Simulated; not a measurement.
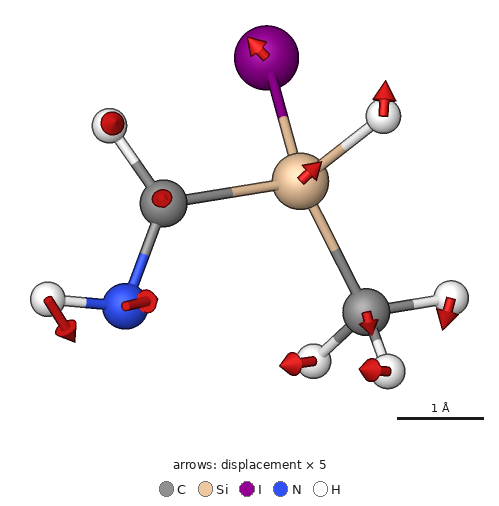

This is a relaxation of C2H6INSi (coarse preliminary run). The starting structure is drawn; red arrows show the displacements, magnified 5 times. The two geometries are superimposed by the best rigid fit.

The picture is a ball-and-stick view, seen at a tilt.

The start comes from a force field.

Theory: RKS PBE-D4/def2-SVP. Settings: force threshold 0.03 eV/Å; at most 200 steps.

Describe the change and its energy.

The largest move after the best rigid fit is that of an H atom, 0.14 Å. By element the largest moves are H 0.14 Å, N 0.14 Å, I 0.07 Å, Si 0.07 Å, C 0.06 Å. Among the contacts that change: C–Si 1.797 → 1.873 Å, C–H 1.143 → 1.107 Å, C–Si 1.872 → 1.903 Å, H–N 1.012 → 1.039 Å. Among the angles between lasting bonds that change: Si–C–H 114.9° → 108.9°, H–C–H 103.4° → 109.3°, H–C–H 103.9° → 109.4°. The energy falls by 5.27 kcal/mol in 8 geometry steps. Largest force component: 2.3 eV/Å at the start, 0.016 eV/Å at the end. Cost: 15 s on 4 threads of Intel Xeon @ 2.80GHz, on a shared host.
